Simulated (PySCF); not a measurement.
```xyz
31

C    -0.4449    1.3836   -1.4232
S     0.5238   -0.1314   -1.5685
C     1.1256   -0.2040    0.1394
C    -0.8548   -1.3053   -1.3712
H     0.2726    2.1950   -1.4553
H    -1.0126    1.3871   -0.5004
H    -1.0916    1.4246   -2.2912
H     1.7115   -1.1107    0.2329
H     0.3100   -0.1923    0.8528
H     1.7784    0.6492    0.2732
H    -1.3862   -1.3001   -2.3155
H    -1.5103   -1.0279   -0.5544
H    -0.4265   -2.2865   -1.2011
O     3.8694    0.8042   -3.9026
S     3.3485    0.4528   -2.6138
O     2.9747   -0.9306   -2.4241
O     2.3689    1.3793   -2.0538
C     4.7948    0.6690   -1.4234
F     5.2727    1.9148   -1.4223
F     5.8077   -0.1565   -1.6879
F     4.3784    0.4042   -0.1737
C     0.5264    1.0273   -6.2786
S     1.1835    0.4649   -4.6397
C     1.9432   -1.0532   -5.2986
O    -0.0543   -0.0156   -3.9472
H     1.3738    1.2589   -6.9114
H    -0.0939    0.2561   -6.7189
H    -0.0629    1.9212   -6.1069
H     2.3466   -1.5835   -4.4427
H     1.1939   -1.6483   -5.8087
H     2.7511   -0.7611   -5.9576
```

Geometry: GFN2-xTB.

Theory: PBE0-D3(BJ)/def2-SVP, SCF density, gas phase in PySCF 2.14.0.

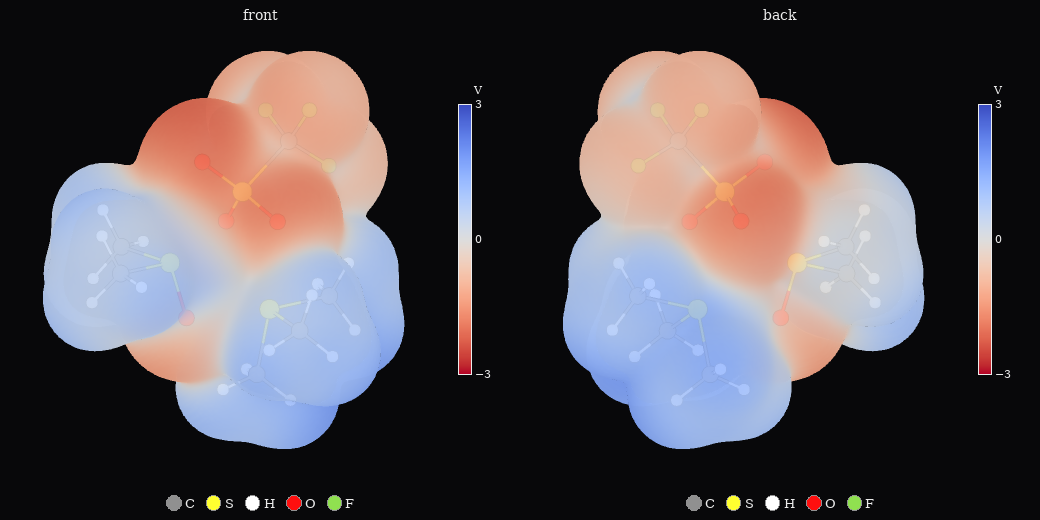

C$_{3}$H$_{9}$S···CF$_{3}$O$_{3}$S···C$_{2}$H$_{6}$OS (SMILES C[S+](C)C.O=S(=O)([O-])C(F)(F)F.CS(C)=O). The molecular electrostatic potential painted on the density surface at 0.002 e/bohr³, seen from the front and from behind; the colour scale runs from red (negative) to blue (positive).

Which sites attract a positive test charge, and which a negative one?

A positive charge is drawn to the negative regions and a negative charge to the positive ones. The most negative region (about −2.1 V, or −48 kcal/mol for a unit charge) lies over O14, the most positive (about +1.7 V, or +39 kcal/mol for a unit charge) over H6, H9 and H12. O14 is a likely acceptor of a hydrogen bond.

How polar is the complex by this calculation?

Its dipole moment is 7.49 D.

Run time: the PySCF run behind this (31 atoms in its input) needed 4.2 min of wall time on one thread of Intel Xeon 6975P-C, with a peak memory of 1.1 GiB. The host was shared, so the time is rough.
